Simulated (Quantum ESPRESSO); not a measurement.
# GaS: electron bands

A single layer of GaS with a hexagonal cell, 4.6 Å from its lowest to its highest nuclei; a = 3.630 Å in the plane. These bands were computed with PBE in Quantum ESPRESSO (a plane-wave cutoff of 1415 eV). Dots are the computed points. Zero is the top of the valence band.

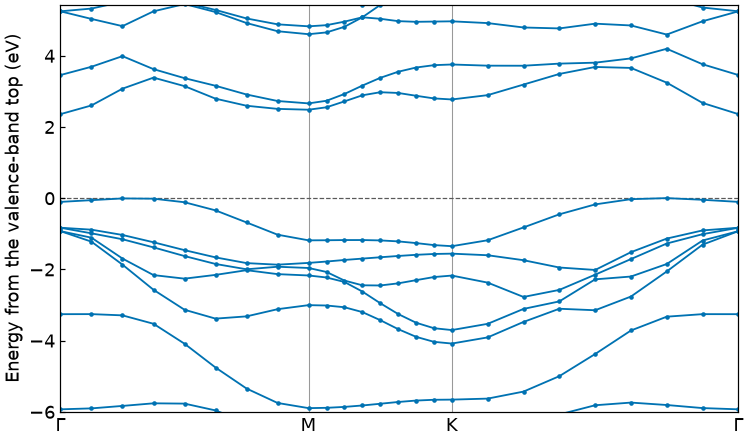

## Read from the plot

1. Where on the path does the valence band peak?
2. Where is the bottom of the conduction band?
3. Is the gap on this path direct, and how large is it?

## Answers

1. Between Γ and K (about 25 % of the way from Γ). Another maximum, between Γ and M (about 25 % of the way from Γ), lies only 9 meV lower.
2. At Γ.
3. Indirect, 2.36 eV; the smallest vertical gap is 2.46 eV.

Gaps from PBE tend to fall short of measured ones, often by a third or more.

Measured cost of this study's runs, whether or not they are used above (Quantum ESPRESSO's pw.x, PBE, GaS, 4 atoms, cutoff 104 Ry), all on 16 MPI ranks of Arm Neoverse V1, shared host:

| run | k-mesh | wall time |
| --- | --- | --- |
| SCF | 9×9×1 | 33 s |
| bands at fixed density | – | 21 s |

Each time is that of one step. Some steps read the files of earlier runs, which need not all be listed here.

[This study's Quantum ESPRESSO runs used version 7.5.]
